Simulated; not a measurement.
# The atoms of amorphous ZrO₂

Amorphous ZrO₂ at 5.17 g/cm³. 84 atoms were held at 3400 K for 0.7 ps with the machine-learned potential MACE-MP-0b2 and cooled to 300 K within 2.7 ps, which gives the atoms little time to settle. After that cell and atoms were relaxed with PBE. The frame is the periodic cell; solids at its faces reach over the edge.

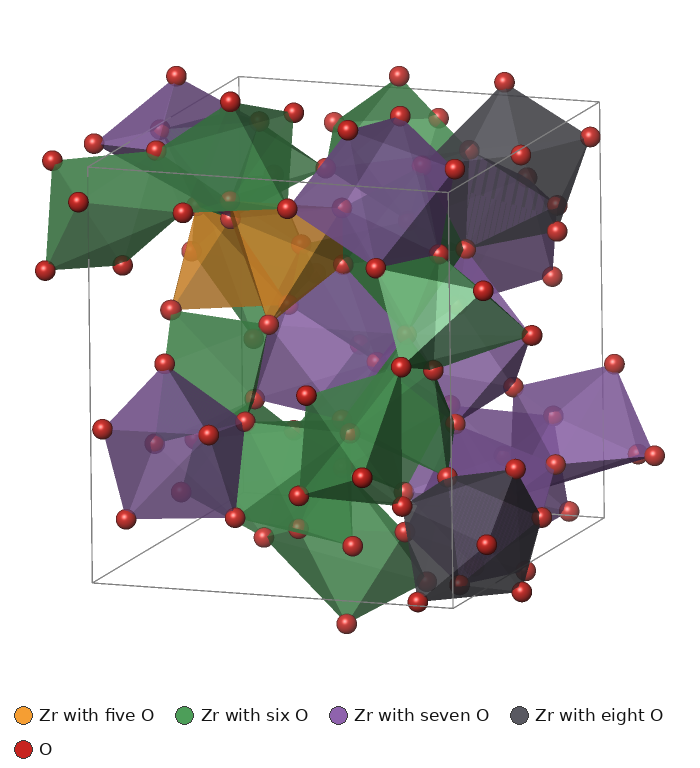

Each solid has a Zr atom inside and that atom's O neighbours at its corners; the colour tells how many there are. 15 of the 28 Zr atoms have six neighbours, 9 seven, 2 five and 2 eight. Of the 138 pairs of neighbouring polyhedra, 78 share a corner, 53 an edge and 7 a face.

Values given without a source come from calculations.

Measured cost: 4.8 min on 4 threads of Intel Xeon at 2.60GHz (Ice Lake), shared host (cell relaxation, PBE, ZrO2, 84 atoms, k-mesh 1×1×1, cutoff 420 eV).
